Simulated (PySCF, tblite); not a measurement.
# C3H6O: bond homolysis

Wanted: bond homolysis for C3H6O (`OC1CC1`).

Programs: tblite 0.8.0 and PySCF 2.14.0, with routines of our own; each step states its level. All values are computed. Atoms count from 0.

### Step 1. The starting structure

10 atoms, charge 0, multiplicity 1; geometry from: start built from the parent or by distance geometry.

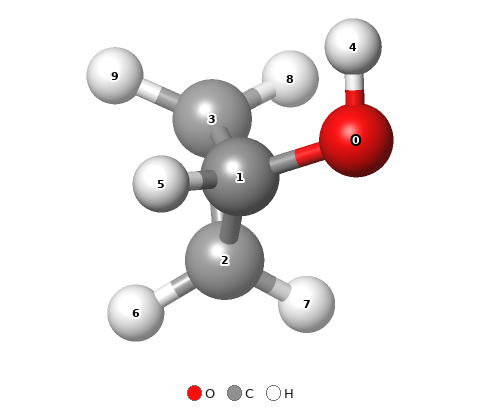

The starting geometry (oxygen red, carbon grey, hydrogen white).

### Step 2. Optimising the geometry with GFN2-xTB

The job: settings as JSON, then the geometry in Å.

```
{"job": {"kind": "relax", "xc": "GFN2-xTB", "basis": "xTB"}, "charge": 0, "multiplicity": 1}
O      1.350300    -0.951300    -0.600400
C      0.344400    -0.539200     0.261500
C     -1.024700    -0.257200    -0.152500
C     -0.086000     0.909000     0.042300
H      2.133300    -0.376500    -0.418200
H      0.428500    -0.927700     1.305200
H     -1.849400    -0.290400     0.573600
H     -1.359400    -0.411900    -1.187900
H      0.185400     1.397700    -0.886800
H     -0.104500     1.457000     1.018100
```

Command:

```sh
$ OMP_NUM_THREADS=1 python redox_run.py task.json out
```

The driver reads the jobs from task.json and runs them one after another.

What it wrote:

```text
step      E/eV     max force
  0    -367.21497    2.112
  1    -367.34097    1.012
  2    -367.39735    0.822
  3    -367.44734    0.684
  4    -367.47561    0.617
  5    -367.51801    0.584
  6    -367.53722    0.390
  7    -367.54897    0.355
  8    -367.55879    0.285
  9    -367.56724    0.294
 10    -367.57291    0.209
 11    -367.57626    0.182
 12    -367.57906    0.157
 13    -367.58258    0.170
 14    -367.58587    0.161
 15    -367.58790    0.111
 16    -367.58900    0.096
 17    -367.58989    0.095
 18    -367.59082    0.080
 19    -367.59161    0.069
 20    -367.59203    0.047
 21    -367.59220    0.032
 22    -367.59229    0.026
 23    -367.59235    0.022
 24    -367.59240    0.024
 25    -367.59244    0.017
 26    -367.59248    0.016
 27    -367.59252    0.016
 28    -367.59254    0.014
 29    -367.59256    0.015
 30    -367.59258    0.014
 31    -367.59261    0.017
 32    -367.59264    0.019
 33    -367.59268    0.019
 34    -367.59272    0.018
 35    -367.59276    0.018
 36    -367.59280    0.016
 37    -367.59282    0.014
 38    -367.59284    0.012
 39    -367.59285    0.012
 40    -367.59288    0.018
 41    -367.59292    0.019
 42    -367.59295    0.012
 43    -367.59296    0.005
```

The steps of the relaxation: (not every step is listed)

```csv
step,energy from step 0 (eV),largest force (eV/Å)
0,0.0000,2.1124
1,-0.1260,1.0118
2,-0.1824,0.8218
3,-0.2324,0.6841
4,-0.2606,0.6175
5,-0.3030,0.5837
6,-0.3222,0.3904
7,-0.3340,0.3555
8,-0.3438,0.2853
11,-0.3613,0.1823
14,-0.3709,0.1614
17,-0.3749,0.0954
20,-0.3771,0.0471
23,-0.3774,0.0218
26,-0.3775,0.0155
29,-0.3776,0.0152
32,-0.3777,0.0190
35,-0.3778,0.0180
38,-0.3779,0.0117
39,-0.3779,0.0124
40,-0.3779,0.0177
41,-0.3779,0.0192
42,-0.3780,0.0122
43,-0.3780,0.0049
```

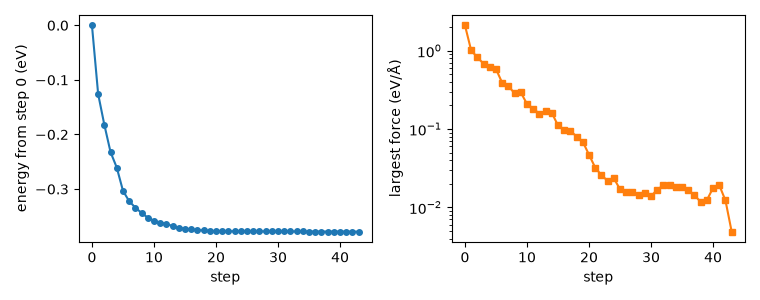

Energy and force, step by step.

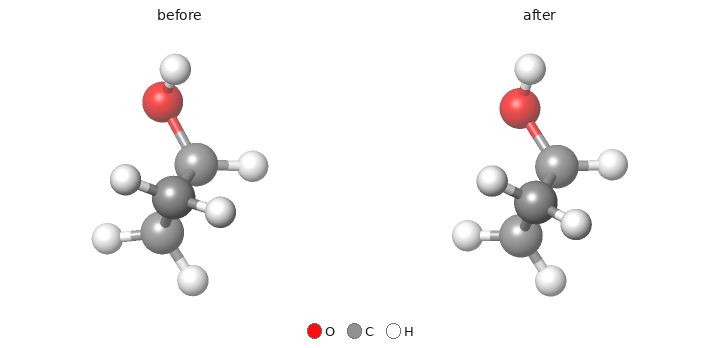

Before and after, at one scale.

Distances of close pairs at the start and the end, largest changes first:

```csv
bond,before (Å),after (Å),change (Å)
C3–H9,1.119,1.079,-0.040
C1–C2,1.458,1.495,+0.037
C1–H5,1.117,1.089,-0.028
C1–C3,1.527,1.502,-0.025
O0–H4,0.988,0.964,-0.024
C2–H7,1.099,1.078,-0.021
C2–H6,1.099,1.078,-0.021
C2–C3,1.510,1.502,-0.008
```

The next job starts from the end point, and lists it.

### Step 3. Vibrational analysis with GFN2-xTB

The job: settings as JSON, then the geometry in Å.

```
{"job": {"kind": "ir", "xc": "GFN2-xTB", "basis": "xTB"}, "charge": 0, "multiplicity": 1}
O      1.256623    -1.015578    -0.634117
C      0.373282    -0.462849     0.289380
C     -1.030208    -0.214769    -0.161208
C     -0.115473     0.945373     0.107100
H      2.125745    -0.611609    -0.530389
H      0.530077    -0.815508     1.307533
H     -1.834763    -0.416667     0.527881
H     -1.257130    -0.443260    -1.190103
H      0.253498     1.494199    -0.746108
H     -0.283885     1.549975     0.984974
```

What it wrote:

```text
mode    cm-1     km/mol
  1     233.8    160.09
  2     377.8      9.57
  3     406.6      8.55
  4     792.4      2.18
  5     850.0      0.95
  6     855.6     16.76
  7     961.2     11.68
  8    1020.5      6.35
  9    1065.5      1.71
 10    1077.5      6.53
 11    1088.4      0.70
 12    1152.0      0.88
 13    1168.1     35.16
 14    1234.2    152.48
 15    1268.1      3.00
 16    1366.2     25.37
 17    1421.0      0.34
 18    1475.9     15.60
 19    2961.5     64.20
 20    3088.3     21.78
 21    3097.2     10.93
 22    3102.8     22.35
 23    3124.3     41.79
 24    3527.7      7.26
ZPE 219.614  H(298)-E 233.730  G(298)-E 150.419 kJ/mol  S 279.43 J/(mol K)
```

Which atoms move in the most intense modes:

```csv
cm⁻¹,km/mol,atoms
234,160.1,H4 91 %
1168,35.2,"C1 36 %, O0 15 %"
1234,152.5,"H4 67 %, C1 13 %, O0 11 %"
1366,25.4,"C1 36 %, H5 16 %, H6 11 %"
2962,64.2,H5 93 %
3088,21.8,"H9 60 %, H8 36 %"
3103,22.4,"H7 32 %, H8 30 %, H6 16 %, H9 14 %"
3124,41.8,"H7 58 %, H6 18 %"
```

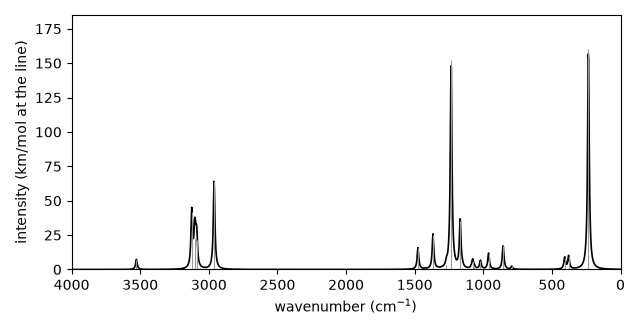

The infrared spectrum from these modes, unscaled. Lines are broadened to a width of 14 cm⁻¹ (Lorentzian).

### Step 4. Geometry optimisation at PBE0-D3(BJ)/def2-SVP

The job, as its differences from that of step 3:

```diff
@@ -1,2 +1,2 @@
-{"job": {"kind": "ir", "xc": "GFN2-xTB", "basis": "xTB"}, "charge": 0, "multiplicity": 1}
+{"job": {"xc": "PBE0", "basis": "def2-SVP", "d3": "d3bj", "grid": 1, "kind": "geom"}, "charge": 0, "multiplicity": 1}
 O      1.256623    -1.015578    -0.634117
```

What it wrote:

```text
step   0  E = -192.75093859  max force = 0.010983
step   1  E = -192.75197769  max force = 0.002037
step   2  E = -192.75178844  max force = 0.001763
step   3  E = -192.75199583  max force = 0.000739
step   4  E = -192.75202355  max force = 0.000789
step   5  E = -192.75202632  max force = 0.000386
optimisation converged
```

Wall time 10 s (1 thread of Arm Neoverse V2, shared host).

Relaxation path: (the energy doesn't fall at every step)

```csv
step,energy from step 0 (eV),largest force component (eV/Å)
0,0.0000,0.5648
1,-0.0283,0.1047
2,-0.0231,0.0907
3,-0.0288,0.0380
4,-0.0295,0.0406
5,-0.0296,0.0198
```

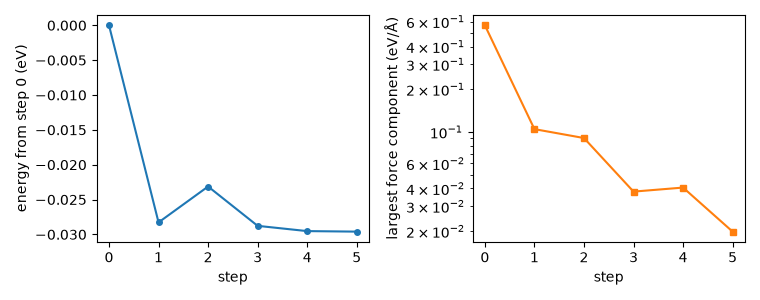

Energy and force, step by step.

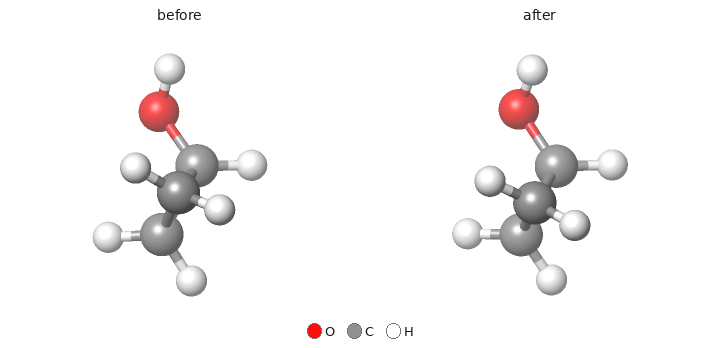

The geometry before (left) and after (right).

Close pairs (by a distance rule), those that changed most:

```csv
bond,before (Å),after (Å),change (Å)
C2–H7,1.078,1.093,+0.015
C2–H6,1.078,1.093,+0.014
C3–H9,1.079,1.093,+0.014
C3–H8,1.079,1.093,+0.014
C1–H5,1.089,1.100,+0.011
O0–C1,1.392,1.385,-0.008
C1–C2,1.495,1.488,-0.007
C2–C3,1.502,1.507,+0.005
```

The final coordinates are the input of the step that follows.

```csv
at the end point,value
point group (found at 0.08 Å tolerance),C1
"rotational constants (GHz, main isotopes)","16.887, 6.961, 6.002"
dipole moment (D),1.49
```

### Step 5. Harmonic vibrations (C3H6O): PBE0-D3(BJ)/def2-SVP

The job: settings as JSON, then the geometry in Å.

```
{"job": {"xc": "PBE0", "basis": "def2-SVP", "d3": "d3bj", "grid": 2, "kind": "hessian"}, "charge": 0, "multiplicity": 1}
O      1.380599    -0.820973    -0.614074
C      0.435300    -0.385882     0.299288
C     -0.976971    -0.369597    -0.168083
C     -0.254915     0.928976     0.082503
H      2.196293    -0.337820    -0.444335
H      0.612763    -0.692816     1.340555
H     -1.763381    -0.682130     0.523093
H     -1.136652    -0.655630    -1.210558
H      0.052926     1.500561    -0.797124
H     -0.529423     1.532035     0.952179
```

What it wrote:

```text
coarse grid: 8064 points
cycle   1  E = -192.6506651620  dE =  5.255e-01  |g| = 5.846e-01  |ddm| = 3.133e+00
cycle   2  E = -192.6084009794  dE =  4.226e-02  |g| = 7.636e-01  |ddm| = 1.432e+00
cycle   3  E = -192.7187584144  dE = -1.104e-01  |g| = 5.636e-02  |ddm| = 8.907e-01
cycle   4  E = -192.7192886969  dE = -5.303e-04  |g| = 2.687e-02  |ddm| = 7.222e-02
cycle   5  E = -192.7194652405  dE = -1.765e-04  |g| = 3.393e-03  |ddm| = 2.826e-02
cycle   6  E = -192.7194677341  dE = -2.494e-06  |g| = 7.377e-04  |ddm| = 4.314e-03
final grid: 77064 points
cycle   7  E = -192.7520101793  dE = -1.868e-05  |g| = 7.580e-03  |ddm| = 2.265e-02
cycle   8  E = -192.7520003898  dE =  9.790e-06  |g| = 1.032e-02  |ddm| = 1.558e-02
cycle   9  E = -192.7520229334  dE = -2.254e-05  |g| = 5.903e-04  |ddm| = 9.388e-03
cycle  10  E = -192.7520230078  dE = -7.443e-08  |g| = 1.239e-04  |ddm| = 7.208e-04
cycle  11  E = -192.7520230110  dE = -3.212e-09  |g| = 1.719e-05  |ddm| = 1.476e-04
cycle  12  E = -192.7520230111  dE = -6.355e-11  |g| = 6.167e-06  |ddm| = 2.651e-05
converged SCF energy = -192.7520230111

mode    cm-1
  1     332.2
  2     407.4
  3     418.3
  4     761.8
  5     820.9
  6     851.3
  7     952.9
  8    1000.5
  9    1060.6
 10    1066.2
 11    1120.1
 12    1180.1
 13    1205.7
 14    1261.1
 15    1298.0
 16    1412.3
 17    1417.1
 18    1517.5
 19    3114.5
 20    3150.7
 21    3160.6
 22    3250.8
 23    3263.4
 24    3872.0
ZPE 226.668  H(298)-E 240.371  G(298)-E 157.977 kJ/mol  S 276.35 J/(mol K)
```

It took 68 s on 1 thread of Arm Neoverse V2, shared host; peak memory 1.3 GiB.

Zero-point energy 226.67 kJ/mol (xTB gave 219.61).

### Step 6. Single point (C₃H₆O): M06-2X/def2-TZVP

Geometry: PBE0-D3(BJ)/def2-SVP.

The job, as its differences from that of step 5:

```diff
@@ -1,2 +1,2 @@
-{"job": {"xc": "PBE0", "basis": "def2-SVP", "d3": "d3bj", "grid": 2, "kind": "hessian"}, "charge": 0, "multiplicity": 1}
+{"job": {"kind": "sp", "xc": "M06-2X", "basis": "def2-TZVP", "grid": 3}, "charge": 0, "multiplicity": 1}
 O      1.380599    -0.820973    -0.614074
```

What it wrote:

```text
coarse grid: 35552 points
cycle   1  E = -193.0418407136  dE =  7.178e-01  |g| = 5.459e-01  |ddm| = 2.181e+00
cycle   2  E = -193.0384403323  dE =  3.400e-03  |g| = 6.070e-01  |ddm| = 1.222e+00
cycle   3  E = -193.1000642219  dE = -6.162e-02  |g| = 4.879e-02  |ddm| = 7.340e-01
cycle   4  E = -193.1004225117  dE = -3.583e-04  |g| = 2.369e-02  |ddm| = 4.398e-02
cycle   5  E = -193.1005492081  dE = -1.267e-04  |g| = 4.793e-03  |ddm| = 2.241e-02
cycle   6  E = -193.1005546755  dE = -5.467e-06  |g| = 6.351e-04  |ddm| = 4.145e-03
final grid: 115288 points
cycle   7  E = -193.1013313227  dE = -4.767e-06  |g| = 1.117e-03  |ddm| = 1.190e-02
cycle   8  E = -193.1013314026  dE = -7.992e-08  |g| = 9.854e-04  |ddm| = 1.971e-03
cycle   9  E = -193.1013316284  dE = -2.258e-07  |g| = 1.061e-04  |ddm| = 7.642e-04
cycle  10  E = -193.1013316306  dE = -2.156e-09  |g| = 6.149e-05  |ddm| = 1.707e-04
converged SCF energy = -193.1013316306
```

It took 12 s on 1 thread of Arm Neoverse V2, shared host.

The fields below are evaluated on a grid from the run's orbitals.

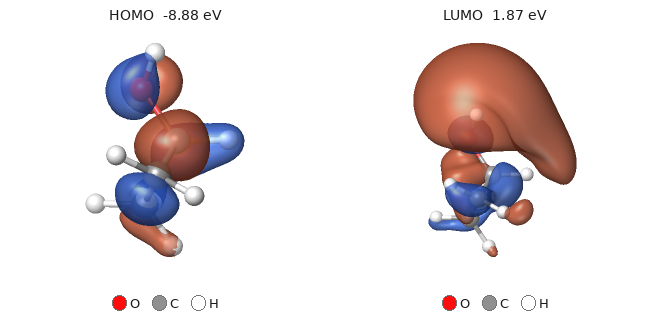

Frontier orbitals at M06-2X/def2-TZVP; each surface holds 70 % of the orbital's density, blue and red mark the sign.

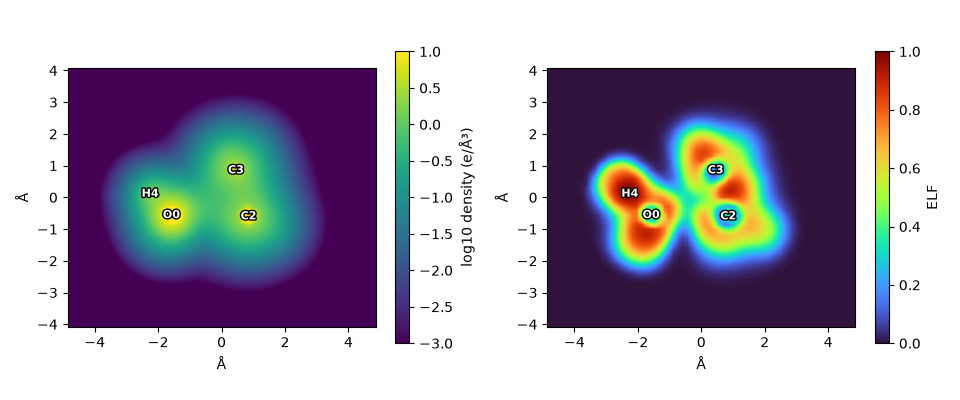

Density (left) and ELF (right) in a plane through or near 4 of the atoms.

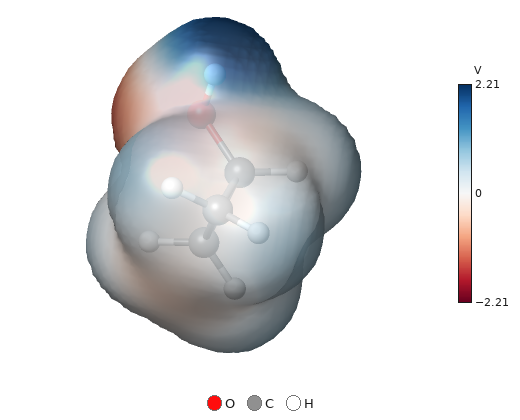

Electrostatic potential on the surface of density 0.002 e/bohr³; red is low, blue high. It runs from -1.57 V near O0 to 2.21 V near H4.

### Step 7. Geometry optimisation with GFN2-xTB

This step treats C₃H₅O radical, labelled `O[C]1CC1` (the label fixes atoms and charge, not where charge and spin sit).

The job: settings as JSON, then the geometry in Å.

```
{"job": {"kind": "relax", "xc": "GFN2-xTB", "basis": "xTB"}, "charge": 0, "multiplicity": 2}
O      1.396800    -0.827100    -0.619400
C      0.424600    -0.377200     0.276300
C     -0.959500    -0.377200    -0.164900
C     -0.257400     0.943600     0.061900
H      2.193100    -0.341700    -0.433000
H     -1.774400    -0.683900     0.514300
H     -1.136200    -0.649800    -1.221600
H      0.064400     1.509600    -0.792100
H     -0.520400     1.525200     0.951000
```

What it wrote:

```text
step      E/eV     max force
  0    -351.30532    1.475
  1    -351.36914    0.753
  2    -351.38506    0.428
  3    -351.39564    0.361
  4    -351.40783    0.429
  5    -351.42139    0.392
  6    -351.42974    0.245
  7    -351.43478    0.223
  8    -351.43821    0.180
  9    -351.44013    0.134
 10    -351.44128    0.092
 11    -351.44193    0.096
 12    -351.44234    0.062
 13    -351.44261    0.044
 14    -351.44280    0.041
 15    -351.44293    0.038
 16    -351.44305    0.037
 17    -351.44318    0.045
 18    -351.44332    0.038
 19    -351.44343    0.024
 20    -351.44349    0.022
 21    -351.44352    0.022
 22    -351.44356    0.022
 23    -351.44358    0.016
 24    -351.44360    0.013
 25    -351.44362    0.012
 26    -351.44364    0.014
 27    -351.44365    0.013
 28    -351.44367    0.016
 29    -351.44369    0.018
 30    -351.44371    0.015
 31    -351.44372    0.010
 32    -351.44373    0.009
```

Step by step:

```csv
step,energy from step 0 (eV),largest force (eV/Å)
0,0.0000,1.4750
1,-0.0638,0.7533
2,-0.0797,0.4276
3,-0.0903,0.3612
4,-0.1025,0.4293
5,-0.1161,0.3922
6,-0.1244,0.2453
7,-0.1295,0.2230
8,-0.1329,0.1796
9,-0.1348,0.1341
10,-0.1360,0.0924
11,-0.1366,0.0964
12,-0.1370,0.0625
13,-0.1373,0.0436
14,-0.1375,0.0415
15,-0.1376,0.0376
16,-0.1377,0.0369
17,-0.1379,0.0453
18,-0.1380,0.0376
19,-0.1381,0.0235
20,-0.1382,0.0223
21,-0.1382,0.0222
22,-0.1382,0.0220
23,-0.1383,0.0162
24,-0.1383,0.0126
25,-0.1383,0.0121
26,-0.1383,0.0140
27,-0.1383,0.0128
28,-0.1384,0.0158
29,-0.1384,0.0184
30,-0.1384,0.0151
31,-0.1384,0.0102
32,-0.1384,0.0091
```

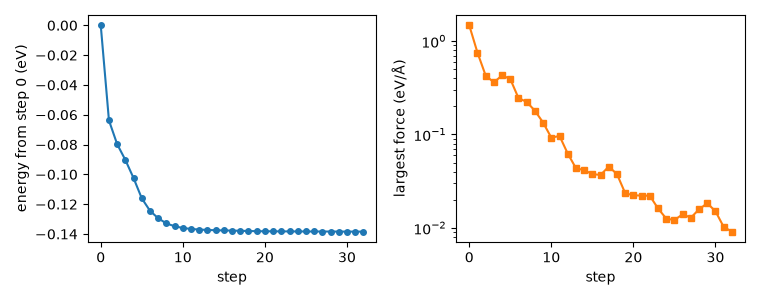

Energy and force, step by step.

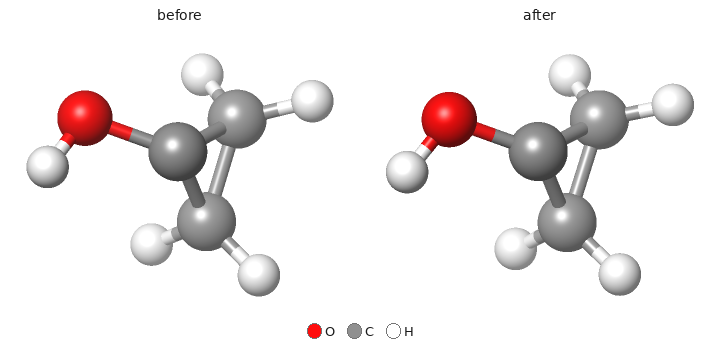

The geometry before (left) and after (right).

Close pairs (by a distance rule), those that changed most:

```csv
bond,before (Å),after (Å),change (Å)
O0–C1,1.396,1.362,-0.035
C1–C3,1.502,1.473,-0.029
C2–H5,1.104,1.080,-0.024
C2–H6,1.106,1.084,-0.022
C1–C2,1.453,1.471,+0.018
C3–H8,1.094,1.081,-0.014
O0–H4,0.951,0.965,+0.014
C2–C3,1.513,1.526,+0.014
```

The next job starts from the end point, and lists it.

(Continued in part 2 of 4.)
